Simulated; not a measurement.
**Nudged elastic band of SiH$_{5}$Cl**

SiH$_{5}$Cl, computed with RKS B3LYP-D4/6-31G*.

It belongs to a series of runs on one base structure; here: band between the two ends. Figures and captions count atoms from 1; the log counts them from 0 in places.

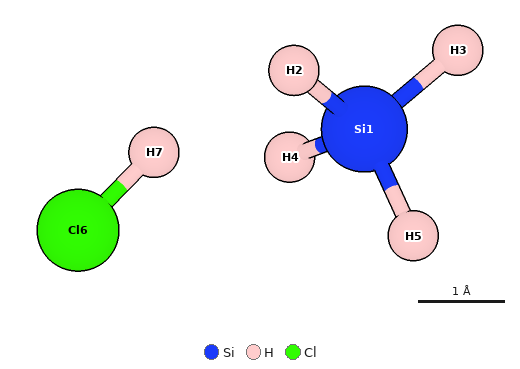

The input geometry (ball-and-stick view, seen at a tilt; atoms are numbered from 1 in the order of the input). Bond lengths as drawn: Cl–H 1.29 Å and H–Si 1.48 to 1.49 Å.

The input:
```yaml
crystal:
  periodic: [false, false, false]
  atoms:
    - { symbol: Si, position_ang: [0.35955, 0.0, -0.199562] }
    - { symbol: H, position_ang: [0.075283, 0.0, 1.264855] }
    - { symbol: H, position_ang: [1.830887, 0.0, -0.394747] }
    - { symbol: H, position_ang: [-0.238714, 1.216373, -0.8027] }
    - { symbol: H, position_ang: [-0.238714, -1.216373, -0.8027] }
    - { symbol: Cl, position_ang: [-3.169489, 0.0, 1.963849] }
    - { symbol: H, position_ang: [-1.877503, 0.0, 1.960204] }
basis:
  gaussian: { orbitals: "6-31G*" }
hamiltonian:
  xc: b3lyp
  dispersion: d4
neb:
  order_check: false
  images: 5
  f_tol: 0.03
  max_iterations: 60
  final_atoms:
    - { symbol: Si, position_ang: [-0.40617977, 1.77e-06, -0.74021814] }
    - { symbol: H, position_ang: [-0.02410326, -5.82e-06, 3.4043608] }
    - { symbol: H, position_ang: [0.69324484, 4.24e-06, 0.25185785] }
    - { symbol: H, position_ang: [-0.34268857, 1.2163385, -1.58354932] }
    - { symbol: H, position_ang: [-0.34268892, -1.2163395, -1.58354357] }
    - { symbol: Cl, position_ang: [-2.21706775, 4.85e-06, 0.28200841] }
    - { symbol: H, position_ang: [-0.61921657, -4.05e-06, 2.95828297] }
  initial_path:
    images:
      - { positions_ang: [[0.35955, 0.0, -0.199562], [0.075283, 0.0, 1.264855], [1.830887, 0.0, -0.394747], [-0.238714, 1.216373, -0.8027], [-0.238714, -1.216373, -0.8027], [-3.169489, 0.0, 1.963849], [-1.877503, 0.0, 1.960204]] }
      - { positions_ang: [[0.24466304, 0.0, -0.12743391], [0.0336995, 0.0, 1.45179593], [1.68995998, 0.0, -0.40320353], [-0.37750554, 1.20804867, -0.69964075], [-0.37750554, -1.20804867, -0.69964075], [-2.88529129, 0.0, 1.54274777], [-1.58672016, 0.0, 1.92457424]] }
      - { positions_ang: [[0.12977609, 0.0, -0.05530581], [-0.007884, 0.0, 1.63873685], [1.54903297, 0.0, -0.41166005], [-0.51629708, 1.19972433, -0.5965815], [-0.51629708, -1.19972433, -0.5965815], [-2.60109358, 0.0, 1.12164654], [-1.29593731, 0.0, 1.88894447]] }
      - { positions_ang: [[0.01488913, 0.0, 0.01682228], [-0.0494675, 0.0, 1.82567778], [1.40810595, 0.0, -0.42011658], [-0.65508862, 1.1914, -0.49352225], [-0.65508862, -1.1914, -0.49352225], [-2.31689586, 0.0, 0.70054531], [-1.00515447, 0.0, 1.85331471]] }
      - { positions_ang: [[-0.12546717, 5.9e-07, -0.23552453], [-0.04101276, -1.94e-06, 2.35190546], [1.16981892, 1.41e-06, -0.1961251], [-0.55095527, 1.19971283, -0.85686461], [-0.55095539, -1.19971317, -0.85686269], [-2.28361983, 1.62e-06, 0.56103301], [-0.8765085, -1.35e-06, 2.22163746]] }
      - { positions_ang: [[-0.26582347, 1.18e-06, -0.48787134], [-0.03255801, -3.88e-06, 2.87813313], [0.93153188, 2.83e-06, 0.02786637], [-0.44682192, 1.20802567, -1.22020696], [-0.44682216, -1.20802633, -1.22020313], [-2.25034379, 3.24e-06, 0.42152071], [-0.74786253, -2.7e-06, 2.58996022]] }
      - { positions_ang: [[-0.40617977, 1.77e-06, -0.74021814], [-0.02410326, -5.82e-06, 3.4043608], [0.69324484, 4.24e-06, 0.25185785], [-0.34268857, 1.2163385, -1.58354932], [-0.34268892, -1.2163395, -1.58354357], [-2.21706775, 4.85e-06, 0.28200841], [-0.61921657, -4.05e-06, 2.95828297]] }
```

Machine: 1 thread of Intel Xeon (Granite Rapids), 32 GiB of memory available, shared host.

Run as:
```bash
dft run input.yaml --threads 1 --pin off --max-ram 2048MiB --backend cpu --events-out ev --progress --plain --runs-dir out
```

What the program printed:
```
Engine: dft, x86_64-unknown-linux-gnu
Functional definition: B3LYP
  parameter a0 = 0.2
  parameter ax = 0.72
  parameter ac = 0.81
  exchange = (1 - a0 - ax)*slater_x + ax*b88_x + a0*exact_x
  correlation = (1 - ac)*vwn_rpa_c + ac*lyp_c
528 factors; integrals over basis functions are off by at most 8.0e-4 eV
mean field evaluation 1: about -20480.9707 eV, gradient 1.2e1 eV
mean field evaluation 2: about -20481.2115 eV, gradient 9.6e0 eV
mean field evaluation 4: about -20481.4623 eV, gradient 2.1e-1 eV
mean field evaluation 8: about -20481.4666 eV, gradient 1.9e-3 eV
mean field -20481.46659380 eV, -752.6800144855 hartree, gradient 7.0e-6 eV, S^2 0.000000; 0 other end points of the search recorded, 0 dependent functions left out
the calculation of the forces begins
reference -20481.46683211 eV, -752.6800232430 hartree; 18, 18 occupied and 30, 30 virtual orbitals, 528 factors
528 factors; integrals over basis functions are off by at most 1.0e-3 eV
mean field evaluation 16: about -20482.1621 eV, gradient 1.8e0 eV
mean field -20482.18502615 eV, -752.7064163874 hartree, gradient 2.6e-5 eV, S^2 0.000000; 0 other end points of the search recorded, 0 dependent functions left out
[... from here on the field's lines of each further geometry are left out, up to the last ...]
NEB iter   1: max|band force component| = 7.014e0 eV/Å  barrier→ = 2.9818 eV  barrier← = 3.7311 eV  Δτ_max = 0.2000 Å  (162 SCF iters)
NEB iter   2: max|band force component| = 3.171e0 eV/Å  barrier→ = 2.3743 eV  barrier← = 3.1236 eV  Δτ_max = 0.2000 Å  (129 SCF iters)
NEB iter   3: max|band force component| = 1.169e0 eV/Å  barrier→ = 1.7875 eV  barrier← = 2.5368 eV  Δτ_max = 0.1995 Å  (128 SCF iters)
NEB iter   4: max|band force component| = 8.103e-1 eV/Å  barrier→ = 1.4154 eV  barrier← = 2.1647 eV  Δτ_max = 0.0595 Å  (128 SCF iters)
NEB iter   5: max|band force component| = 7.186e-1 eV/Å  barrier→ = 1.2832 eV  barrier← = 2.0326 eV  Δτ_max = 0.1775 Å  (118 SCF iters)
NEB iter   6: max|band force component| = 6.456e-1 eV/Å  barrier→ = 1.2785 eV  barrier← = 2.0278 eV  Δτ_max = 0.0633 Å  (116 SCF iters)
NEB iter   7: max|band force component| = 1.482e0 eV/Å  barrier→ = 1.2479 eV  barrier← = 1.9972 eV  CI = image 2  Δτ_max = 0.2000 Å  (115 SCF iters)
NEB iter   8: max|band force component| = 1.237e0 eV/Å  barrier→ = 1.5562 eV  barrier← = 2.3055 eV  CI = image 2  Δτ_max = 0.2000 Å  (116 SCF iters)
NEB iter   9: max|band force component| = 1.495e0 eV/Å  barrier→ = 1.9432 eV  barrier← = 2.6925 eV  CI = image 2  Δτ_max = 0.1009 Å  (115 SCF iters)
NEB iter  10: max|band force component| = 1.484e0 eV/Å  barrier→ = 1.8787 eV  barrier← = 2.6280 eV  CI = image 2  Δτ_max = 0.0493 Å  (114 SCF iters)
NEB iter  11: max|band force component| = 4.135e-1 eV/Å  barrier→ = 1.8684 eV  barrier← = 2.6178 eV  CI = image 2  Δτ_max = 0.0586 Å  (105 SCF iters)
NEB iter  12: max|band force component| = 3.126e-1 eV/Å  barrier→ = 1.8624 eV  barrier← = 2.6118 eV  CI = image 2  Δτ_max = 0.1006 Å  (101 SCF iters)
NEB iter  13: max|band force component| = 1.097e0 eV/Å  barrier→ = 1.8602 eV  barrier← = 2.6095 eV  CI = image 2  Δτ_max = 0.0496 Å  (101 SCF iters)
NEB iter  14: max|band force component| = 1.652e-1 eV/Å  barrier→ = 1.8580 eV  barrier← = 2.6073 eV  CI = image 2  Δτ_max = 0.0328 Å  (99 SCF iters)
the calculation of the forces begins
reference -20482.13570435 eV, -752.7046038448 hartree; 18, 18 occupied and 30, 30 virtual orbitals, 530 factors
528 factors; integrals over basis functions are off by at most 8.0e-4 eV
mean field evaluation 608: about -20479.5540 eV, gradient 7.3e-5 eV
mean field -20479.55396597 eV, -752.6097267092 hartree, gradient 2.7e-5 eV, S^2 0.000000; 1 other end points of the search recorded, 0 dependent functions left out
the calculation of the forces begins
reference -20479.55418802 eV, -752.6097348692 hartree; 18, 18 occupied and 30, 30 virtual orbitals, 528 factors
NEB iter  15: max|band force component| = 2.889e-2 eV/Å  barrier→ = 1.8571 eV  barrier← = 2.6064 eV  CI = image 2  Δτ_max = 0.0000 Å  (214 SCF iters)
```

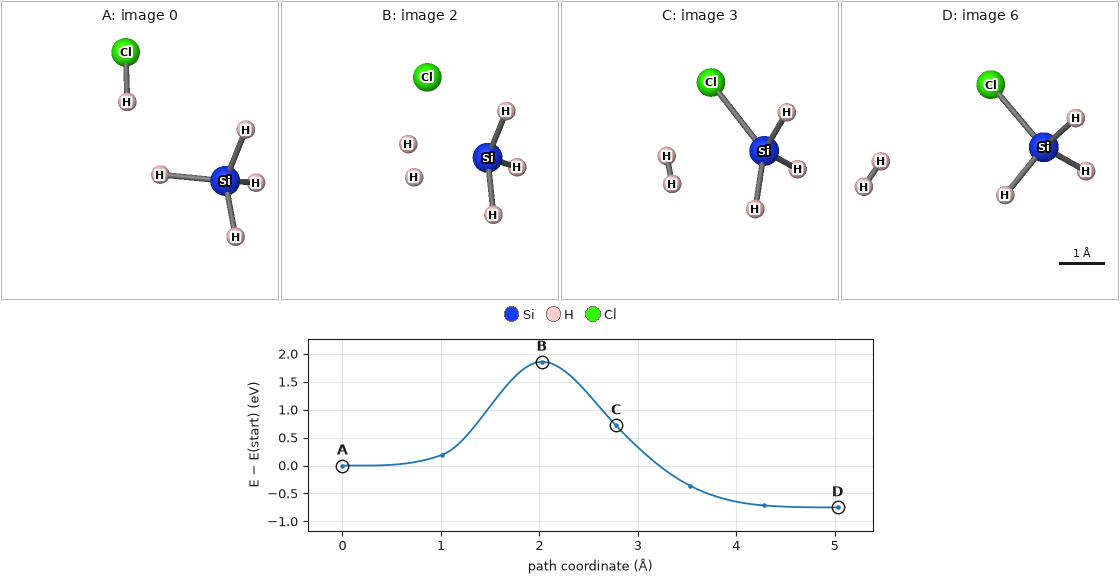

Images of the last band (counted from 0; ball-and-stick, seen at a tilt) above the energy along the path; the line is a cubic interpolation that uses the forces. The highest image is number 2, 1.857 eV above the start and 2.606 eV above the end (the climbing image); the end lies 0.749 eV below the start. The path is 5.03 Å long. The band converged in 15 iterations.

```
Total energy: -20479.73101806 eV, -752.6162332534 hartree
Atom 0 at    -0.176892    -0.000000    -0.059026 Å, force    -0.010880    -0.000006    -0.008136 eV/Å
Atom 1 at     0.046808     0.000002     1.647758 Å, force    -0.002467     0.000001     0.009915 eV/Å
Atom 2 at     1.319272    -0.000001    -0.016781 Å, force    -0.007007     0.000000    -0.002906 eV/Å
Atom 3 at    -0.564069     1.288777    -0.655571 Å, force     0.008676     0.007842     0.004884 eV/Å
Atom 4 at    -0.564069    -1.288777    -0.655574 Å, force     0.008678    -0.007836     0.004887 eV/Å
Atom 5 at    -2.486820    -0.000003     1.050061 Å, force    -0.004974     0.000000     0.003798 eV/Å
Atom 6 at    -0.832928     0.000002     1.678332 Å, force     0.007975    -0.000001    -0.012441 eV/Å
Dipole moment:     0.757418     0.000001    -0.173463 e Å
this run last wrote the band of iteration 15 to [file]
```

The last band as extended XYZ (Å, eV, eV/Å):
```
7
Properties=species:S:1:pos:R:3:forces:R:3 image=0 energy=-20481.58788
Si    0.3595    0.0000   -0.1996   -0.0005   0.0000   0.0014
H     0.0753    0.0000    1.2649   -0.0001   0.0000  -0.0010
H     1.8309    0.0000   -0.3947    0.0000   0.0000   0.0005
H    -0.2387    1.2164   -0.8027    0.0004   0.0006  -0.0009
H    -0.2387   -1.2164   -0.8027    0.0004  -0.0006  -0.0009
Cl   -3.1695    0.0000    1.9638   -0.0011   0.0000   0.0009
H    -1.8775    0.0000    1.9602    0.0008   0.0000   0.0000
7
Properties=species:S:1:pos:R:3:forces:R:3 image=1 energy=-20481.39536
Si    0.1781    0.0000   -0.0647    0.2723   0.0000  -0.0315
H     0.1195    0.0000    1.4352    0.0738   0.0000  -0.1362
H     1.6230    0.0000   -0.3512    0.2128   0.0000  -0.2282
H    -0.4797    1.2219   -0.5908    0.0635  -0.0487   0.0523
H    -0.4797   -1.2219   -0.5908    0.0635   0.0487   0.0523
Cl   -2.7438    0.0000    1.4145   -0.2014   0.0000   0.2489
H    -1.4760    0.0000    1.7370   -0.4845   0.0000   0.0425
7
Properties=species:S:1:pos:R:3:forces:R:3 image=2 energy=-20479.73080
Si   -0.1769    0.0000   -0.0590   -0.0109   0.0000  -0.0081
H     0.0468    0.0000    1.6478   -0.0025   0.0000   0.0099
H     1.3193    0.0000   -0.0168   -0.0070   0.0000  -0.0029
H    -0.5641    1.2888   -0.6556    0.0087   0.0078   0.0049
H    -0.5641   -1.2888   -0.6556    0.0087  -0.0078   0.0049
Cl   -2.4868    0.0000    1.0501   -0.0050   0.0000   0.0038
H    -0.8329    0.0000    1.6783    0.0080   0.0000  -0.0124
7
Properties=species:S:1:pos:R:3:forces:R:3 image=3 energy=-20480.86956
Si   -0.3896    0.0000   -0.2023   -0.5754   0.0000  -0.3626
H     0.1244    0.0000    1.9566    0.2654   0.0000   0.7588
H     1.0824    0.0000    0.1621   -0.6324   0.0000   0.3682
H    -0.5487    1.3016   -0.8614   -0.0071   0.0344  -0.5197
H    -0.5487   -1.3016   -0.8614   -0.0071  -0.0344  -0.5197
Cl   -2.3573    0.0000    0.7970    0.3692   0.0000  -0.5643
H    -0.6211    0.0000    1.9986    0.5874   0.0000   0.8393
7
Properties=species:S:1:pos:R:3:forces:R:3 image=4 energy=-20481.94783
Si   -0.4288    0.0000   -0.3898   -0.1030   0.0000  -0.2350
H     0.1184    0.0000    2.3319    0.1192   0.0000   0.4161
H     0.8432    0.0000    0.3821   -0.3116   0.0000   0.1521
H    -0.4484    1.2654   -1.1451    0.0231  -0.0439  -0.3463
H    -0.4484   -1.2654   -1.1451    0.0231   0.0439  -0.3463
Cl   -2.2733    0.0000    0.6078    0.1302   0.0000  -0.0844
H    -0.6215    0.0000    2.3474    0.1191   0.0000   0.4437
7
Properties=species:S:1:pos:R:3:forces:R:3 image=5 energy=-20482.30121
Si   -0.4268    0.0000   -0.5681   -0.0055   0.0000  -0.0343
H     0.1016    0.0000    2.8105    0.0142   0.0000   0.0897
H     0.6730    0.0000    0.4230   -0.0349   0.0000  -0.0048
H    -0.3565    1.2229   -1.3991    0.0038  -0.0081  -0.0508
H    -0.3565   -1.2229   -1.3991    0.0038   0.0081  -0.0508
Cl   -2.2599    0.0000    0.4152    0.0033   0.0000  -0.0221
H    -0.6336    0.0000    2.7068    0.0153   0.0000   0.0730
7
Properties=species:S:1:pos:R:3:forces:R:3 image=6 energy=-20482.33720
Si   -0.4062    0.0000   -0.7402   -0.0050   0.0000   0.0008
H    -0.0241    0.0000    3.4044   -0.0163   0.0000  -0.0089
H     0.6932    0.0000    0.2519    0.0013   0.0000  -0.0028
H    -0.3427    1.2163   -1.5835    0.0016  -0.0011  -0.0003
H    -0.3427   -1.2163   -1.5835    0.0016   0.0011  -0.0003
Cl   -2.2171    0.0000    0.2820    0.0013   0.0000   0.0011
H    -0.6192    0.0000    2.9583    0.0154   0.0000   0.0105
```

Key numbers:

- outcome: converged
- highest image above the start: 1.857 eV
- highest image above the end: 2.606 eV
- wall time: 72 s
- peak memory: 0.12 GiB

Remarks:

Whether the highest image is a saddle point, and of what order, was not checked.
